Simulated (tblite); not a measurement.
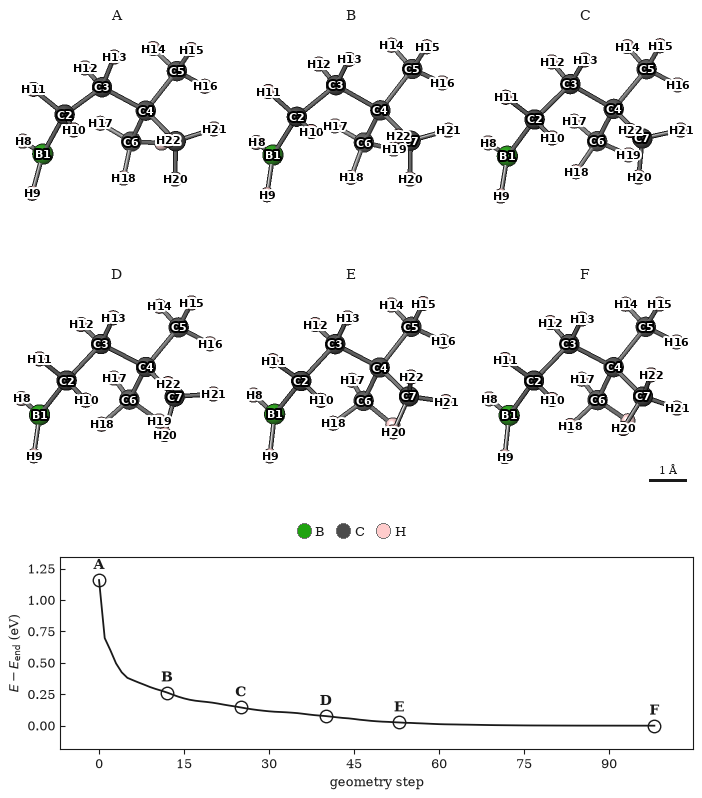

Frames of a relaxation of C6H15B, marked on the history of the run. A ball-and-stick model, seen from a free direction.

All numbers below come from tblite, GFN2-xTB geometry optimisation, gas phase. 

Describe the path.

The energy falls by 1.159 eV in 98 geometry steps. The atom that moves furthest after the best rigid fit is H20 (0.98 Å). Largest moves by element: H 0.98 Å, C 0.20 Å, B 0.11 Å. Near-neighbour distances that change, for instance: C2–C3 1.455 → 1.537 Å, C3–C4 1.466 → 1.538 Å, C4–C7 1.469 → 1.531 Å, C3–H12 1.126 → 1.092 Å. Bond angles that change, for instance: C3–C4–C7 121.0° → 111.0°, C3–C2–H10 117.6° → 109.0°, C2–C3–C4 121.6° → 113.9°. Groups turn about C4–C7 by about 45°, C4–C6 by about 35°. From step 0 to 12: H18 moves most (0.20 Å), energy −0.895 eV. From step 12 to 25: H atoms move most (0.29 Å), energy −0.119 eV. From step 25 to 40: H atoms move most (0.26 Å), energy −0.069 eV. From step 40 to 53: H22 moves most (0.32 Å), energy −0.051 eV. From step 53 to 98: H21 moves most (0.21 Å), energy −0.025 eV.

```tsv
step	E − E(0), eV
0	0.0000
1	-0.4619
2	-0.5586
3	-0.6635
4	-0.7344
5	-0.7785
6	-0.7976
7	-0.8161
8	-0.8335
9	-0.8518
10	-0.8671
15	-0.9422
19	-0.9705
24	-1.0063
29	-1.0403
33	-1.0527
38	-1.0753
42	-1.0929
47	-1.1162
52	-1.1316
56	-1.1395
61	-1.1483
66	-1.1521
70	-1.1551
75	-1.1572
79	-1.1580
84	-1.1587
89	-1.1589
93	-1.1591
98	-1.1593
```

Time and hardware: the GFN2-xTB geometry optimisation behind this (22 atoms in its input) took 0.65 s of wall time on one thread of Arm Neoverse V1, with a peak memory of 0.18 GiB. The host was shared with other jobs.
